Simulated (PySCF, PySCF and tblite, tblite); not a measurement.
# C₆H₁₁FO: conformers and averaged spectra, part 3 of 4

PySCF and tblite. Atoms count from 0. The steps go on from the part before.

### Step 9. Shieldings, conformer 5: PBE0/pcSseg-1

The job: settings as JSON, then the geometry in Å.

```
{"job": {"xc": "PBE0", "basis": "pcSseg-1", "kind": "nmr", "pop": false}, "charge": 0, "multiplicity": 1}
C      2.494503    -0.930906     0.994140
O      1.247918    -0.425307     0.583818
C      0.496204    -1.268849    -0.181002
C     -0.674866    -0.940070    -0.712739
C     -1.350189     0.399703    -0.576555
C     -1.692841     0.700370     0.884042
C     -0.461909     1.516044    -1.128163
F     -0.262457     1.354946    -2.480378
H      3.142629    -1.138413     0.135895
H      2.952059    -0.159688     1.611655
H      2.379572    -1.846481     1.584378
H      0.913414    -2.258432    -0.333601
H     -1.183713    -1.690020    -1.295571
H     -2.272277     0.384812    -1.166198
H     -2.206122     1.655652     0.968897
H     -0.783040     0.734973     1.476458
H     -2.338671    -0.078280     1.281948
H     -0.932875     2.496427    -0.999199
H      0.522858     1.502768    -0.655287
```

The program printed:

```text
coarse grid: 15512 points
cycle   1  E = -409.6282949987  dE =  9.057e-01  |g| = 6.608e-01  |ddm| = 3.684e+00
cycle   2  E = -409.5764438652  dE =  5.185e-02  |g| = 8.800e-01  |ddm| = 1.208e+00
cycle   3  E = -409.7100157673  dE = -1.336e-01  |g| = 8.089e-02  |ddm| = 7.151e-01
cycle   4  E = -409.7109875282  dE = -9.718e-04  |g| = 3.835e-02  |ddm| = 7.499e-02
cycle   5  E = -409.7112657292  dE = -2.782e-04  |g| = 1.188e-02  |ddm| = 3.536e-02
cycle   6  E = -409.7112913515  dE = -2.562e-05  |g| = 4.689e-03  |ddm| = 1.300e-02
cycle   7  E = -409.7112966107  dE = -5.259e-06  |g| = 7.173e-04  |ddm| = 4.424e-03
final grid: 149152 points
cycle   8  E = -409.7782462928  dE = -4.686e-05  |g| = 1.159e-02  |ddm| = 3.215e-02
cycle   9  E = -409.7782227013  dE =  2.359e-05  |g| = 1.635e-02  |ddm| = 1.913e-02
cycle  10  E = -409.7782732970  dE = -5.060e-05  |g| = 2.191e-03  |ddm| = 1.190e-02
cycle  11  E = -409.7782743460  dE = -1.049e-06  |g| = 3.452e-04  |ddm| = 2.071e-03
cycle  12  E = -409.7782743671  dE = -2.110e-08  |g| = 1.769e-04  |ddm| = 4.440e-04
cycle  13  E = -409.7782743739  dE = -6.796e-09  |g| = 2.369e-05  |ddm| = 1.450e-04
cycle  14  E = -409.7782743740  dE = -1.072e-10  |g| = 9.488e-06  |ddm| = 2.813e-05
converged SCF energy = -409.7782743740

GIAO shielding tensors (ppm)
atom      isotropic    diamagn.    paramagn.     s11        s22        s33       span
  0 C      126.900     241.733    -114.832     94.433    101.642    184.627     90.194
  1 O      240.428     401.432    -161.004    140.895    277.572    302.816    161.921
  2 C       32.743     253.036    -220.293    -59.893     72.127     85.995    145.888
  3 C       71.675     256.871    -185.196    -32.004     96.074    150.956    182.961
  4 C      148.852     248.736     -99.885    140.853    147.583    158.120     17.267
  5 C      171.679     248.497     -76.818    152.910    173.726    188.400     35.489
  6 C       97.754     243.537    -145.783     60.614     79.680    152.968     92.353
  7 F      412.455     472.998     -60.543    382.604    398.260    456.502     73.898
  8 H       27.965      27.792       0.172     24.098     25.797     33.999      9.901
  9 H       27.741      28.103      -0.361     23.812     25.744     33.669      9.857
 10 H       28.030      27.643       0.387     24.284     25.825     33.982      9.698
 11 H       25.680      31.362      -5.682     22.913     25.810     28.317      5.403
 12 H       26.642      32.413      -5.771     24.348     26.818     28.760      4.412
 13 H       29.399      31.724      -2.325     26.228     27.425     34.543      8.315
 14 H       31.104      30.167       0.937     26.482     28.465     38.365     11.883
 15 H       30.142      31.678      -1.536     24.670     30.833     34.923     10.253
 16 H       30.711      30.383       0.328     27.025     28.153     36.955      9.930
 17 H       27.250      29.845      -2.595     22.687     28.972     30.091      7.404
 18 H       26.358      30.704      -4.346     23.081     26.635     29.357      6.277
```

Run time: 26 s. Hardware: 1 thread of Arm Neoverse V1, shared host; peak memory 0.87 GiB.

Key values: HOMO -6.43 eV, LUMO 0.66 eV; dipole 2.62 D.

### Step 10. Averages: properties at PBE0/pcSseg-1

The job: settings as JSON, then the geometry in Å.

```
{"job": {"study": "conf", "smiles": "CO/C=C\\[C@@H](C)CF", "search": {"seed": 9944, "n_embed": 150, "ff_keep": 22, "window": 3.0, "nmax": 10, "temps": [180, 230, 298.15, 330, 400], "t_ref": 298.15, "order": 0.001}, "level": {"nmr": {"xc": "PBE0", "basis": "pcSseg-1"}}, "kind": "conf"}, "charge": 0, "multiplicity": 1}
C      3.195238     0.306484     0.663588
O      1.793372     0.298344     0.557972
C      1.287920    -0.416575    -0.489105
C     -0.011272    -0.501866    -0.739558
C     -1.073346     0.161808     0.088714
C     -1.927705     1.092621    -0.773570
C     -1.951476    -0.896402     0.762573
F     -2.587772    -1.679867    -0.171415
H      3.661467     0.736005    -0.229761
H      3.434679     0.925109     1.526777
H      3.589923    -0.703253     0.821572
H      2.018083    -0.915545    -1.116890
H     -0.348773    -1.087677    -1.578961
H     -0.588780     0.733536     0.884745
H     -2.667777     1.605540    -0.162942
H     -2.444480     0.520598    -1.540741
H     -1.299154     1.835775    -1.257365
H     -1.351062    -1.572117     1.380000
H     -2.738888    -0.433267     1.366903
```

The program printed:

```text
conformer  sym    E(xTB)   E(DFT)   G(298.15 K)  weight  dipole/D
    1     C1      0.000    0.035    0.037   0.4150    3.481
    2     C1      0.174    1.024    1.093   0.0699    1.826
    3     C1      0.337    0.000    0.000   0.4421    2.767
    4     C1      0.667    0.779    1.179   0.0604    3.617
    5     C1      0.840    1.596    2.108   0.0126    2.616

mean shielding (ppm) by class
class atoms           180 K      230 K   298.15 K      330 K      400 K
  0 C  0            126.798      126.8    126.804    126.805    126.808
  1 O  1            244.527    244.435    244.316    244.265    244.167
  2 C  2             33.821     33.739     33.635     33.592      33.51
  3 C  3             72.259     72.237     72.203     72.188     72.156
  4 C  4            152.137    152.076    151.994    151.958    151.888
  5 C  5            167.271    167.354    167.471    167.523    167.626
  6 C  6             95.524     95.574     95.639     95.667     95.722
  7 F  7            426.708    426.119    425.342    425.013    424.379
  8 H  8,9,10        27.942     27.943     27.944     27.945     27.945
  9 H  11            25.614     25.614     25.615     25.615     25.615
 10 H  12              27.1     27.097     27.093     27.091     27.087
 11 H  13            28.747     28.755     28.767     28.773     28.783
 12 H  14,15,16      30.574     30.578     30.583     30.585      30.59
 13 H  17            27.305     27.288     27.267     27.258     27.242
 14 H  18            27.098     27.104      27.11     27.112     27.115
```

Wall time 2.4 min (1 thread of Arm Neoverse V1, shared host). This counts the runs that the step sums up.

The search (ETKDG and KDG, MMFF94s, GFN2-xTB) embedded 150 structures, kept 10 distinct ones after the force field and 6 after xTB; 5 were carried on (window 3.0 kcal/mol at the search's own energies). Energies: PBE0/pcSseg-1 with D3(BJ).

The conformers at 298 K:

| no. | group | mirror pair | ΔE xTB | ΔE DFT | ΔG | weight (%) | μ (D) | C0–O1–C2–C3 (°) | C2–C3–C4–C5 (°) | C5–C4–C6–F7 (°) | A, B, C (GHz) |
| --- | --- | --- | --- | --- | --- | --- | --- | --- | --- | --- | --- |
| 1 | C1 | no | 0.00 | 0.04 | 0.04 | 41.5 | 3.48 | -177 | 123 | -64 | 3.81, 0.91, 0.84 |
| 2 | C1 | no | 0.17 | 1.02 | 1.09 | 7.0 | 1.83 | 171 | 117 | -174 | 2.93, 1.13, 0.93 |
| 3 | C1 | no | 0.34 | 0.00 | 0.00 | 44.2 | 2.77 | -179 | 122 | 61 | 4.15, 0.92, 0.86 |
| 4 | C1 | no | 0.67 | 0.78 | 1.18 | 6.0 | 3.62 | -179 | -67 | -67 | 3.23, 1.12, 1.02 |
| 5 | C1 | no | 0.84 | 1.60 | 2.11 | 1.3 | 2.62 | -176 | -63 | -173 | 2.71, 1.29, 1.11 |

Energies in kcal/mol. ΔG holds xTB vibrations and rotation, symmetry numbers and mirror pairs.

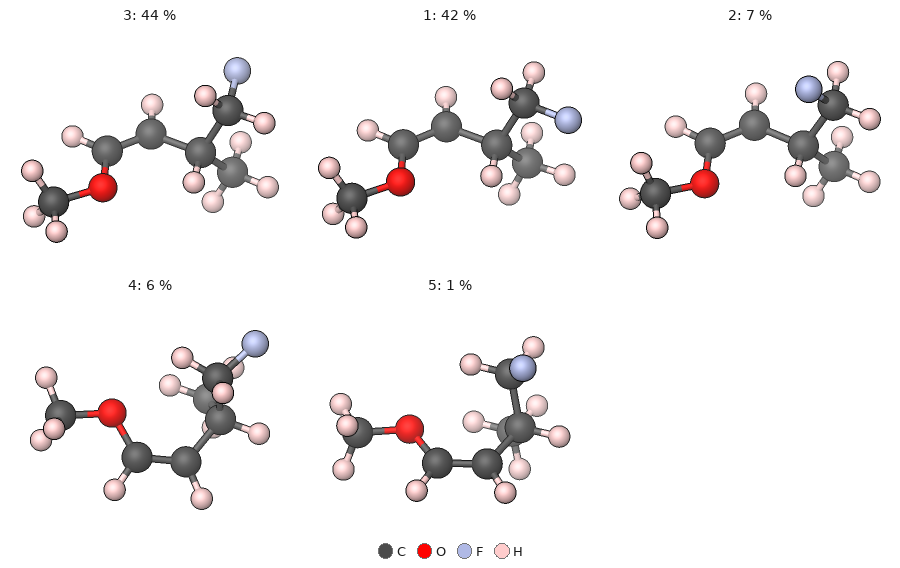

Conformers, most populated first.

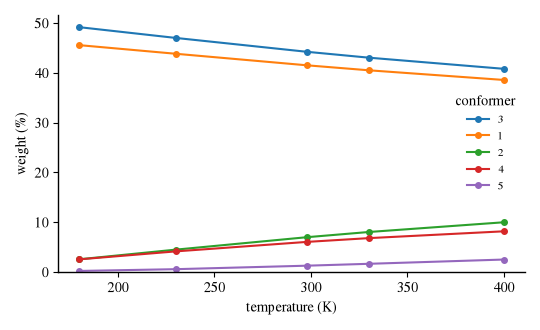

Weights against temperature.

Other ways of weighting, at the same temperature:

| scheme | 3 | 1 | 2 | 4 | 5 | mean μ (D) |
| --- | --- | --- | --- | --- | --- | --- |
| DFT free energy | 44 | 42 | 7 | 6 | 1 | 3.05 |
| DFT energy, symmetry counted | 41 | 38 | 7 | 11 | 3 | 3.06 |
| DFT energy alone | 41 | 38 | 7 | 11 | 3 | 3.06 |
| xTB energy, symmetry counted | 20 | 35 | 26 | 11 | 8 | 2.85 |
| xTB free energy | 23 | 40 | 27 | 7 | 4 | 2.85 |
| lowest conformer only | 100 | 0 | 0 | 0 | 0 | 2.77 |
| equal weights | 20 | 20 | 20 | 20 | 20 | 2.86 |
| conformers found from three starts alone | 48 | 45 | 8 | 0 | 0 | 3.02 |

Shifts against references run at the same level (¹⁷O H2O 336.1, ¹⁹F CFCl3 170.9, ¹³C TMS 186.9, ¹H TMS 31.72 ppm of shielding), by class of atoms, at 298 K:

| atoms | environment | no. 3 | no. 1 | no. 2 | average |
| --- | --- | --- | --- | --- | --- |
| C2 | alkene carbon bearing oxygen | 151.9 | 154.2 | 155.0 | 153.3 |
| C3 | β carbon of an enol-ether or enamine type C=C | 116.1 | 113.0 | 117.3 | 114.7 |
| C6 | sp3 CH2 bonded to F | 91.9 | 91.0 | 91.6 | 91.3 |
| C0 | methyl carbon bonded to O | 60.1 | 60.2 | 60.3 | 60.1 |
| C4 | allylic sp3 CH | 34.7 | 34.7 | 34.5 | 34.9 |
| C5 | methyl carbon | 19.1 | 20.4 | 17.7 | 19.5 |
| H11 | hydrogen on an alkene carbon bearing oxygen | 6.10 | 6.11 | 6.21 | 6.10 |
| H12 | hydrogen on a β carbon of an enol-ether or enamine type C=C | 5.02 | 4.17 | 4.42 | 4.62 |
| H18 | hydrogen on an sp3 CH2 bonded to F | 4.64 | 4.62 | 4.18 | 4.61 |
| H17 | hydrogen on an sp3 CH2 bonded to F | 4.63 | 4.13 | 4.69 | 4.45 |
| H8, H9, H10 | hydrogen on a methyl carbon bonded to O | 3.76 | 3.79 | 3.76 | 3.77 |
| H13 | hydrogen on an allylic sp3 CH | 2.77 | 3.22 | 3.26 | 2.95 |
| H14, H15, H16 | hydrogen on a methyl carbon | 1.18 | 1.11 | 0.82 | 1.13 |
| O1 | ether oxygen | 89.5 | 93.5 | 90.8 | 91.8 |
| F7 | fluorine on an sp3 carbon | -265.7 | -246.5 | -237.5 | -254.4 |

Effective distances for nuclear Overhauser effects, ⟨r⁻⁶⟩^(−1/6) over all pairs of two classes (Å): H17···H18 1.79; H11···H12 2.41; H13···H18 2.53; H13···H14 2.61; H8···H11 2.65; H13···H17 2.66; H12···H13 2.95; H12···H17 2.96.

### Step 11. Shieldings, conformer 1, coordinates scaled (wrong unit or factor): PBE0/pcSseg-1

The job: settings as JSON, then the geometry in Å.

```
{"job": {"xc": "PBE0", "basis": "pcSseg-1", "scf": {"max_cycle": 97}, "kind": "nmr", "pop": false}, "charge": 0, "multiplicity": 1}
C      3.574753     0.262295     0.402975
O      2.053521    -0.019117     0.398222
C      1.267459     0.688758    -0.661483
C     -0.184231     0.584616    -0.771840
C     -1.131634    -0.294769     0.254089
C     -2.298676     0.679444     0.975186
C     -1.863366    -1.546440    -0.600287
F     -2.621528    -2.462257     0.334876
H      3.805454     1.428720     0.598721
H      4.035105    -0.386853     1.297597
H      4.086906    -0.070837    -0.635804
H      1.901122     1.351844    -1.425177
H     -0.736009     1.171208    -1.643008
H     -0.433650    -0.779285     1.104937
H     -3.004517     0.020225     1.680589
H     -2.975691     1.207997     0.140960
H     -1.776594     1.527217     1.637274
H     -2.665246    -1.125500    -1.395050
H     -1.043961    -2.227089    -1.161897
```

The program printed:

```text
final grid: 149152 points
cycle   1  E = -409.5271538505  dE = -5.224e-01  |g| = 7.504e-01  |ddm| = 3.389e+00
cycle   2  E = -409.2879713746  dE =  2.392e-01  |g| = 1.387e+00  |ddm| = 1.410e+00
cycle   3  E = -409.6324042642  dE = -3.444e-01  |g| = 1.261e-01  |ddm| = 9.690e-01
cycle   4  E = -409.6337885269  dE = -1.384e-03  |g| = 9.882e-02  |ddm| = 1.620e-01
cycle   5  E = -409.6360221571  dE = -2.234e-03  |g| = 2.228e-02  |ddm| = 8.319e-02
cycle   6  E = -409.6361410083  dE = -1.189e-04  |g| = 7.018e-03  |ddm| = 1.945e-02
cycle   7  E = -409.6361508889  dE = -9.881e-06  |g| = 2.229e-03  |ddm| = 5.644e-03
cycle   8  E = -409.6361519388  dE = -1.050e-06  |g| = 4.353e-04  |ddm| = 1.822e-03
cycle   9  E = -409.6361519805  dE = -4.167e-08  |g| = 1.751e-04  |ddm| = 4.687e-04
cycle  10  E = -409.6361519880  dE = -7.493e-09  |g| = 3.821e-05  |ddm| = 1.479e-04
cycle  11  E = -409.6361519883  dE = -3.450e-10  |g| = 1.225e-05  |ddm| = 3.878e-05
converged SCF energy = -409.6361519883

GIAO shielding tensors (ppm)
atom      isotropic    diamagn.    paramagn.     s11        s22        s33       span
  0 C       94.330     240.061    -145.731     58.852     66.262    157.875     99.023
  1 O      131.622     400.200    -268.579      9.343    183.439    202.083    192.739
  2 C       -7.458     253.106    -260.564   -107.977     23.134     62.470    170.447
  3 C       39.444     257.497    -218.053    -69.750     69.310    118.772    188.522
  4 C      112.905     245.314    -132.409     88.591    119.160    130.963     42.372
  5 C      138.423     246.405    -107.982    123.392    130.588    161.289     37.898
  6 C       60.815     246.525    -185.710     20.272     45.736    116.436     96.163
  7 F      345.789     470.976    -125.187    283.716    339.020    414.631    130.915
  8 H       25.199      24.568       0.631     22.494     23.324     29.779      7.285
  9 H       24.945      24.548       0.397     22.156     23.039     29.641      7.486
 10 H       25.196      24.463       0.733     22.551     23.282     29.754      7.202
 11 H       22.843      28.652      -5.809     21.079     21.913     25.535      4.456
 12 H       24.439      30.435      -5.996     23.027     23.241     27.049      4.021
 13 H       25.136      30.835      -5.699     22.102     24.655     28.652      6.549
 14 H       26.822      26.128       0.694     23.151     25.515     31.800      8.649
 15 H       27.733      27.393       0.340     25.146     25.830     32.225      7.079
 16 H       27.401      27.549      -0.148     23.857     26.023     32.323      8.467
 17 H       24.660      26.900      -2.240     21.232     25.720     27.027      5.795
 18 H       24.284      27.374      -3.090     20.943     25.698     26.210      5.268
```

It took 26 s on 1 thread of Arm Neoverse V1, shared host; peak memory 0.81 GiB.

In short: HOMO -6.57 eV, LUMO -0.43 eV; dipole 4.25 D.

The input is unsound on purpose (coordinates scaled (wrong unit or factor)), so these values are not to be used.

### Step 12. Shieldings, conformer 2, coordinates scaled (wrong unit or factor): PBE0/pcSseg-1

The job: settings as JSON, then the geometry in Å.

```
{"job": {"xc": "PBE0", "basis": "pcSseg-1", "scf": {"max_cycle": 97}, "kind": "nmr", "pop": false}, "charge": 0, "multiplicity": 1}
C      3.570622    -0.180368    -0.110754
O      2.033597    -0.231405    -0.273293
C      1.253116    -0.324108     1.001390
C     -0.199266    -0.193934     1.051956
C     -1.146133     0.115796    -0.264355
C     -2.204807    -1.158951    -0.555675
C     -2.027780     1.528043    -0.023748
F     -1.111460     2.724034     0.095180
H      4.028116    -0.177546    -1.217312
H      3.916807     0.819844     0.464857
H      3.982174    -1.141835     0.488618
H      1.890597    -0.533871     1.988751
H     -0.750152    -0.306331     2.096806
H     -0.428128     0.271554    -1.216152
H     -2.881586    -0.935683    -1.516642
H     -2.923646    -1.329008     0.386118
H     -1.587875    -2.164271    -0.748336
H     -2.760689     1.748859    -0.954325
H     -2.664291     1.479356     0.998464
```

The program printed:

```text
final grid: 149152 points
cycle   1  E = -409.5244131265  dE = -5.182e-01  |g| = 7.521e-01  |ddm| = 3.392e+00
cycle   2  E = -409.2891312715  dE =  2.353e-01  |g| = 1.383e+00  |ddm| = 1.413e+00
cycle   3  E = -409.6310739766  dE = -3.419e-01  |g| = 1.171e-01  |ddm| = 9.610e-01
cycle   4  E = -409.6319708594  dE = -8.969e-04  |g| = 9.829e-02  |ddm| = 1.557e-01
cycle   5  E = -409.6341675848  dE = -2.197e-03  |g| = 2.174e-02  |ddm| = 8.252e-02
cycle   6  E = -409.6342809516  dE = -1.134e-04  |g| = 6.800e-03  |ddm| = 1.899e-02
cycle   7  E = -409.6342902537  dE = -9.302e-06  |g| = 2.193e-03  |ddm| = 5.406e-03
cycle   8  E = -409.6342912677  dE = -1.014e-06  |g| = 4.251e-04  |ddm| = 1.771e-03
cycle   9  E = -409.6342913076  dE = -3.986e-08  |g| = 1.675e-04  |ddm| = 4.545e-04
cycle  10  E = -409.6342913145  dE = -6.886e-09  |g| = 3.550e-05  |ddm| = 1.428e-04
cycle  11  E = -409.6342913148  dE = -3.035e-10  |g| = 1.062e-05  |ddm| = 3.706e-05
converged SCF energy = -409.6342913148

GIAO shielding tensors (ppm)
atom      isotropic    diamagn.    paramagn.     s11        s22        s33       span
  0 C       94.374     240.158    -145.784     59.180     66.254    157.689     98.509
  1 O      135.302     400.324    -265.022     17.231    185.038    203.636    186.405
  2 C       -7.426     252.656    -260.082   -108.507     23.806     62.425    170.932
  3 C       35.046     256.816    -221.770    -71.552     64.706    111.982    183.534
  4 C      113.078     245.718    -132.640     91.084    113.635    134.514     43.430
  5 C      141.351     246.861    -105.509    125.203    134.880    163.971     38.768
  6 C       60.867     241.666    -180.800     18.521     46.852    117.227     98.706
  7 F      333.653     474.808    -141.155    269.564    322.465    408.929    139.365
  8 H       24.999      24.726       0.274     22.212     23.065     29.721      7.509
  9 H       25.183      24.859       0.324     22.380     23.374     29.795      7.415
 10 H       25.257      24.306       0.951     22.679     23.346     29.746      7.068
 11 H       22.796      28.408      -5.612     21.104     21.867     25.418      4.314
 12 H       24.186      30.220      -6.034     22.746     23.310     26.502      3.757
 13 H       25.089      30.942      -5.853     22.471     24.979     27.818      5.346
 14 H       27.602      26.577       1.026     24.113     25.429     33.265      9.151
 15 H       27.841      27.206       0.635     24.878     26.249     32.397      7.519
 16 H       27.348      27.671      -0.323     23.914     25.967     32.162      8.248
 17 H       24.304      25.589      -1.286     20.798     25.482     26.630      5.832
 18 H       24.621      26.282      -1.661     21.321     25.523     27.019      5.698
```

It took 27 s on 1 thread of Arm Neoverse V1, shared host; peak memory 0.81 GiB.

Key values: HOMO -6.38 eV, LUMO -0.17 eV; dipole 2.27 D.

The input is unsound on purpose (coordinates scaled (wrong unit or factor)), so these values are not to be used.

[end of part 3 of 4]
